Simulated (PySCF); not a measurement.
## Run report: C$_{5}$H$_{11}$N, NMR shielding calculation

System: C$_{5}$H$_{11}$N.
Method: GIAO BHandHLYP/6-31G NMR shielding, non-relativistic, gas phase (PySCF 2.14.0).

The geometry comes from this level: GFN2-xTB. Figures and captions count atoms from 1; the log counts them from 0 in places.

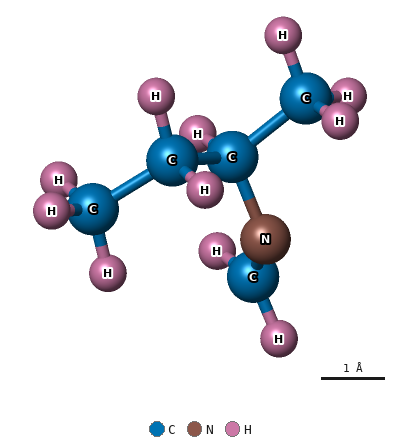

*The input geometry (ball-and-stick view, seen at a tilt).*

Bond lengths as drawn: C–C 1.52 to 1.53 Å, C–H 1.08 to 1.11 Å and C–N 1.25 to 1.44 Å.

### Input
```
{"job": {"kind": "nmr", "xc": "BHandHLYP", "basis": "6-31G", "pop": true}, "charge": 0, "multiplicity": 1}
C      1.614856    -1.465012     0.567358
N      1.073649    -0.355506     0.753387
C      0.358731     0.297274    -0.306815
C      1.018764     1.655651    -0.546583
C     -1.101115     0.474832     0.132221
C     -1.844102    -0.852993     0.210718
H      2.144346    -1.927585     1.387805
H      1.593848    -2.015253    -0.382465
H      0.385661    -0.294566    -1.242005
H      2.053461     1.522188    -0.853774
H      0.488606     2.199845    -1.323847
H      1.002865     2.236827     0.371153
H     -1.105881     0.956655     1.111000
H     -1.601127     1.133682    -0.580657
H     -1.857690    -1.343254    -0.761165
H     -2.871537    -0.694250     0.529426
H     -1.360334    -1.516503     0.924334
```

The first line tells a small driver script what to run in PySCF; the rest is the geometry in Å.

Launch command:
```bash
OMP_NUM_THREADS=1 python <driver script> task.json out
```

### Log
```
coarse grid: 13312 points
cycle   1  E = -251.6253486451  dE =  7.726e-01  |g| = 3.467e-01  |ddm| = 3.499e+00
cycle   2  E = -251.6299182583  dE = -4.570e-03  |g| = 3.691e-01  |ddm| = 7.291e-01
cycle   3  E = -251.6614514470  dE = -3.153e-02  |g| = 6.418e-02  |ddm| = 4.058e-01
cycle   4  E = -251.6623281354  dE = -8.767e-04  |g| = 2.833e-02  |ddm| = 6.847e-02
cycle   5  E = -251.6625231615  dE = -1.950e-04  |g| = 2.095e-03  |ddm| = 3.158e-02
cycle   6  E = -251.6625249790  dE = -1.817e-06  |g| = 1.156e-03  |ddm| = 5.063e-03
final grid: 126128 points
cycle   7  E = -251.6337101329  dE = -6.643e-06  |g| = 2.619e-03  |ddm| = 1.316e-02
cycle   8  E = -251.6337108640  dE = -7.311e-07  |g| = 2.120e-03  |ddm| = 5.057e-03
cycle   9  E = -251.6337120362  dE = -1.172e-06  |g| = 1.605e-04  |ddm| = 2.033e-03
cycle  10  E = -251.6337120412  dE = -4.911e-09  |g| = 9.657e-05  |ddm| = 2.214e-04
cycle  11  E = -251.6337120432  dE = -2.098e-09  |g| = 2.775e-05  |ddm| = 1.535e-04
cycle  12  E = -251.6337120435  dE = -2.191e-10  |g| = 4.981e-06  |ddm| = 3.207e-05
```

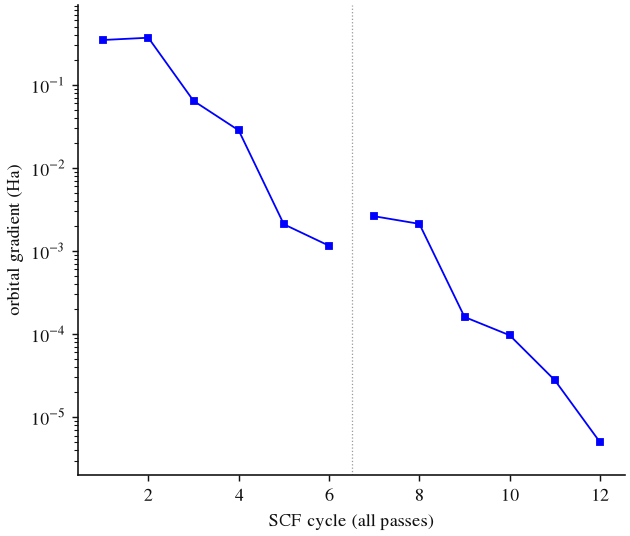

*Convergence of the self-consistent field: orbital gradient against the SCF cycle. The dotted line marks the change from a coarse to the final integration grid.*

The first 6 cycles use a coarse grid, the final grid takes over at cycle 7, and the field converges after 12 cycles in all.

```
converged SCF energy = -251.6337120435

GIAO shielding tensors (ppm)
atom      isotropic    diamagn.    paramagn.     s11        s22        s33       span
  0 C       57.943     256.980    -199.037    -41.234     75.603    139.461    180.695
  1 N     -140.045     326.174    -466.219   -514.121   -154.410    248.397    762.518
  2 C      132.050     240.182    -108.132    117.111    122.160    156.879     39.767
  3 C      175.446     246.124     -70.678    157.015    171.291    198.032     41.017
  4 C      169.740     242.311     -72.571    158.390    163.917    186.914     28.524
  5 C      187.995     245.670     -57.674    176.060    187.858    200.068     24.008
  6 H       25.446      29.847      -4.401     24.380     24.709     27.249      2.869
  7 H       24.892      31.273      -6.380     21.089     25.900     27.687      6.598
  8 H       30.046      32.253      -2.207     26.577     30.795     32.765      6.188
  9 H       32.058      30.484       1.574     27.806     29.783     38.584     10.777
 10 H       31.988      30.748       1.240     27.880     30.291     37.792      9.913
 11 H       31.304      30.243       1.061     27.891     29.843     36.179      8.288
 12 H       31.204      30.867       0.337     26.952     30.993     35.668      8.716
 13 H       31.577      31.706      -0.129     26.414     31.984     36.333      9.919
 14 H       32.562      30.643       1.918     28.388     30.656     38.642     10.253
 15 H       32.226      30.145       2.081     27.553     29.491     39.635     12.082
 16 H       32.253      30.304       1.948     27.347     31.966     37.445     10.098
```

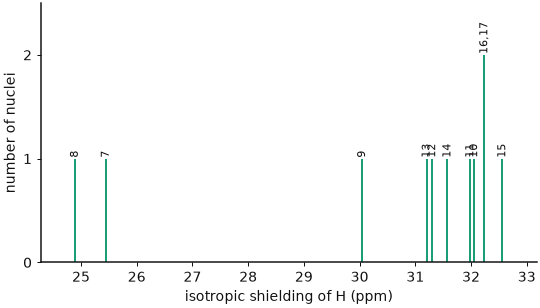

*Isotropic shieldings of the hydrogen nuclei in this fixed geometry, labelled by atom number; shielding grows to the right, so chemical shift grows to the left.*

The least shielded is H8 (24.9 ppm), the most shielded H15 (32.6 ppm).

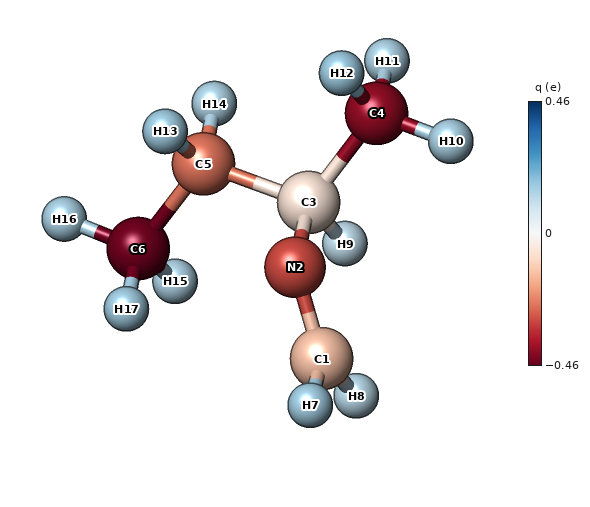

*Mulliken charges, as the colour of each atom (ball-and-stick view, seen at a tilt; atoms are numbered from 1 in the order of the input; Mulliken charges depend strongly on the basis).*

By element: C −0.44 to −0.06, N −0.30 and H +0.12 to +0.16 e.

### Key numbers

| quantity | value |
| --- | --- |
| outcome | converged |
| total energy | −251.633712 hartree |
| HOMO | −8.27 eV |
| LUMO | 1.49 eV |
| dipole moment | 1.46 D |
| isotropic shielding, C | 57.9 to 188.0 ppm |
| isotropic shielding, N | −140.0 ppm |
| isotropic shielding, H | 24.9 to 32.6 ppm |
| hardware | 1 CPU thread, shared host |
| wall time | 7.5 s |
| peak memory | 0.5 GiB |

Settings chosen away from the usual ones: BHandHLYP/6-31G.

Hardware used: one thread of Arm Neoverse V1. The machine was shared with other jobs.
